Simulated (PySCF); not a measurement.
H13N3Si4 (SMILES [SiH3]N[SiH2]N[SiH2]N[SiH3])

Input file:

```
{"job": {"kind": "nmr", "xc": "PBE0", "basis": "pcSseg-1"}, "charge": 0, "multiplicity": 1}
Si    -0.228556     2.450814    -0.332687
N     -0.535532     1.406738    -1.688841
Si     0.260201    -0.089120    -2.091241
N     -0.455518    -1.541383    -1.446806
Si    -0.286402    -2.095957     0.188779
N     -0.290974    -0.717405     1.250533
Si     0.815406    -0.348122     2.549329
H     -1.168329     2.235922     0.819012
H     -0.383056     3.880630    -0.744580
H      1.161716     2.201716     0.142922
H     -1.356561     1.632402    -2.244782
H      0.225274    -0.236126    -3.576710
H      1.645557     0.030461    -1.556315
H     -1.056364    -2.079071    -2.063629
H      1.010384    -2.779880     0.479526
H     -1.404638    -3.061131     0.430053
H     -1.128516    -0.138981     1.219691
H      0.465230    -1.008429     3.848218
H      0.809623     1.127471     2.781434
H      2.179582    -0.803465     2.152745
```

Launched as:

```sh
OMP_NUM_THREADS=1 python cluster_run.py task.json out
```

Geometry: PBE0-D3(BJ)/def2-SVP.

The calculation used PBE0/pcSseg-1, SCF density, gas phase, non-relativistic (PySCF).

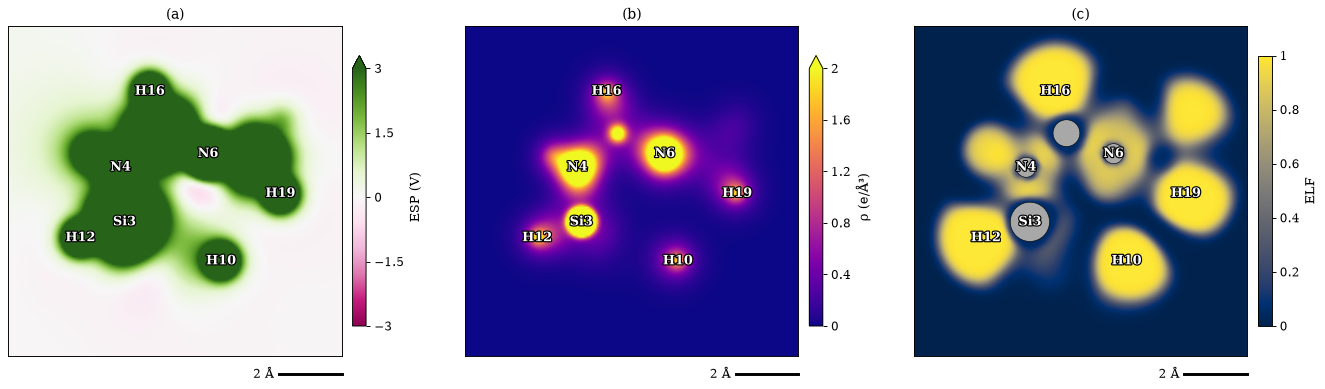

Figure 1. (a) electrostatic potential; (b) total electron density; (c) ELF on the plane of atoms N4, Si3 and H12. Grey discs cover the atomic cores in the ELF map.

Question: Interpret the plot.

Answer:
- The section cuts through Si, N and H sites.
- Si–N (1.74 Å): ρ is about 1 e/Å³ halfway; the ELF peaks at about 0.90 between the atoms; a polar covalent bond.
- Si–H (1.49 Å): ρ is about 0.79 e/Å³ halfway; the ELF climbs to about 1 towards the hydrogen, as it does in any bond to H.
- In this plane, outside the dense part of the molecule, the potential is most negative (−0.6 V) near N6.

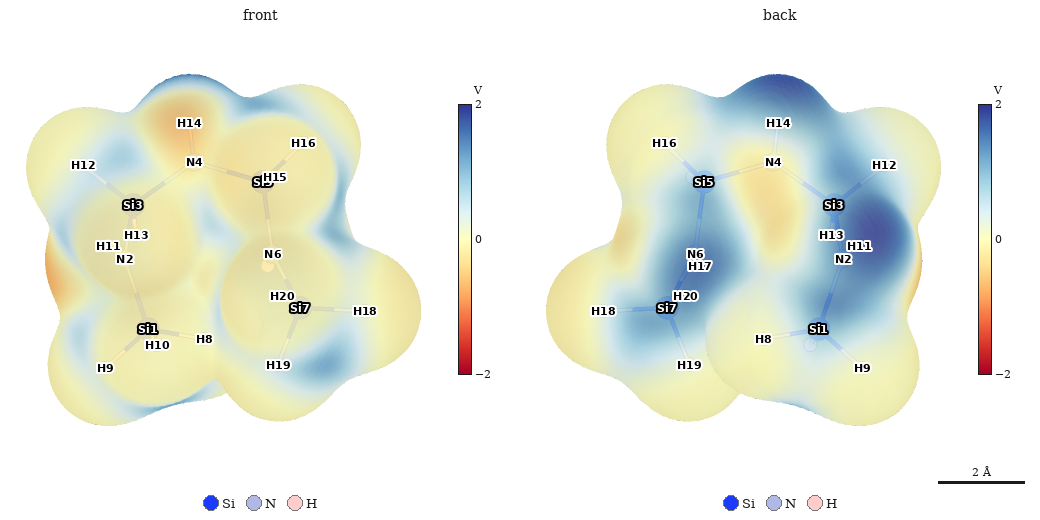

Figure 2. The molecular electrostatic potential painted on the density surface at 0.002 e/bohr³, seen from the front and from behind; red is negative and blue positive.

Question: Where is the surface potential most negative and most positive?

Answer: The most negative region (about −0.6 V) lies over N2 and N4, the most positive (about +1.8 V) over H11 and H14.

Timing: the PBE0/pcSseg-1 NMR shielding run behind this (20 atoms in its input) took 50 s of wall time on one thread of Arm Neoverse V1, with a peak memory of 1 GiB. The host was shared, so the time is rough.
